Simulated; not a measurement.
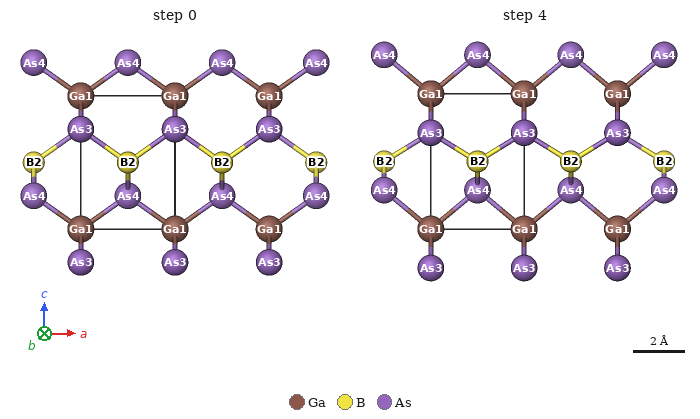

The structure of solid GaBAs$_{2}$ (a generated structure, set up in P-4m2) (coarse preliminary run) before (left) and after (right) a relaxation, at one scale.

A ball-and-stick model of the cell of the calculation, repeated 2 × 1 × 1 with one cell outlined, seen along the b axis.

Computed with DFT PBE, scalar-relativistic, plane waves, PAW.

Input file:
```yaml
crystal:
  lattice:
    - [3.74042186, 0.0, 0.0]
    - [0.0, 3.74042186, 0.0]
    - [0.0, 0.0, 5.28975532]
  atoms:
    - { symbol: Ga, position: [0.0, 0.0, 0.0] }
    - { symbol: B, position: [0.5, 0.5, 0.5] }
    - { symbol: As, position: [0.0, 0.5, 0.75] }
    - { symbol: As, position: [0.5, 0.0, 0.25] }
basis:
  ecutwfc: 420
kpoints:
  mp_grid: { grid: [4, 4, 4] }
hamiltonian:
  xc: pbe
scf:
  occupations: { method: gaussian, width: 0.1 }
  lower_state_search: "off"
output:
  forces: true
  stress: true
  eigenvalues: true
relax:
  adjacent_minimum: "off"
  f_tol: 0.04
  max_steps: 70
  cell: { stress_tol: 0.4 }
```

Launched with:
```bash
dft run input.yaml --threads 1 --pin off --max-ram 2560MiB --backend cpu --events-out ev --progress --plain --runs-dir out
```

Describe what moved and what it gained.

Answer. The largest moves relative to the cell, 0.20 Å, are those of As3 and As4. As4 goes along +c. B and Ga stay in place. Cell: a = b 3.740 → 3.707 Å (−0.9 %), c 5.290 → 5.372 Å (+1.6 %). Volume −0.3 %. Near-neighbour distances that change, for instance: Ga1–As3 2.291 → 2.414 Å, B2–As3 2.291 → 2.176 Å. Among the angles between lasting bonds that change: Ga1–As4–Ga1 109.5° → 100.3°, As3–Ga1–As3 109.5° → 100.3°, B2–As4–B2 109.5° → 116.8°. The space group stays P-4m2 (No. 115). After 3 accepted moves (4 points after the start) the energy has fallen by 178 meV per atom. Largest force component: 3.5 eV/Å at the start, 0.023 eV/Å at the end. The pressure goes from 3.36 to 0.01 GPa. The SCF was repeated once at an unchanged geometry on a basis and grid sized afresh for the cell, which shifted the energy by less than 0.05 meV per atom at most. Cost: 22 s on 1 thread of Intel(R) Xeon(R) Platinum 8259CL CPU @ 2.50GHz (Skylake/Cascade Lake) (shared host), peak memory 0.39 GiB.
